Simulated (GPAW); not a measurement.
# Polarising Cr2NOS MXene monolayer with a field along the normal

The dipole of the cell at several fields, atoms fixed. What does the strongest field give, and what length does the slope stand for?

**Method.** GPAW 26.7.0, plane waves (500 eV), PAW setups, PBE, 12×12 mesh, a dipole layer in the vacuum; geometry relaxed without an applied field with GPAW. The cell's area is 7.36 Å², and e/ε0 = 180.95 V Å.

Results, with one row withheld:

| field (V/Å) | dipole (e Å) |
| --- | --- |
| −0.2 | −0.1196 |
| −0.1 | −0.0930 |
| −0.05 | −0.0796 |
| 0.05 | −0.0529 |
| 0.1 | −0.0396 |
| 0.2 | −0.0128 |
| 0.3 | ? |

Q: What is the dipole at 0.3 V/Å?

A: A line through the 6 points has the slope α = 0.267 e Å per V/Å and the intercept p₀ = −0.0663 e Å (r.m.s. residual 4.1e−05). At 0.3 V/Å it gives p = −0.0663 + 0.267 × 0.3 = 0.0138 e Å; the run gives 0.0139 e Å, so the response stays linear to 0.1 % of the induced part. Dividing by ε0 and the area: α/(ε0 A) = 0.267 × 180.95 / 7.36 = 6.57 Å, against 4.93 Å between the outer nuclei.

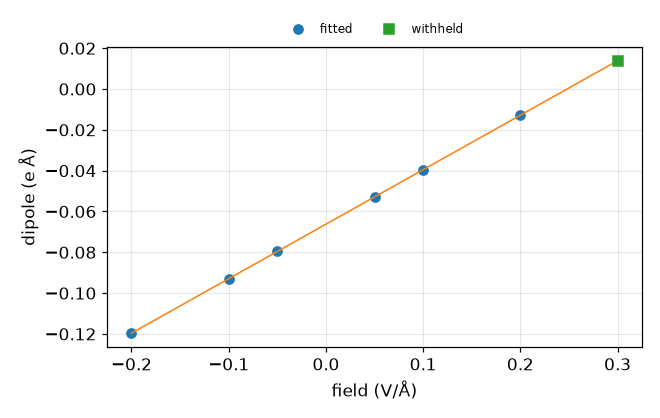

The line and the withheld run.

Caveats: This is the electronic response alone; ions that move would add to it in polar layers. Spin-polarised runs started from parallel moments; another order may lie lower. Layers with unlike faces were relaxed with their cell in a fully periodic cell without the dipole layer, so their atoms felt a small spurious field.

Measured cost of this study's runs, whether or not they are used above (GPAW, PBE, spin-polarised, Cr2SNO, 5 atoms, k-mesh 12×12), all on 1 thread of Arm Neoverse V1, shared host:

| run | cutoff | runs | wall time |
| --- | --- | --- | --- |
| relaxation | 600 eV | 1 | 51 min |
| whole script | 500 eV | 8 | 3.1 to 15 min each |
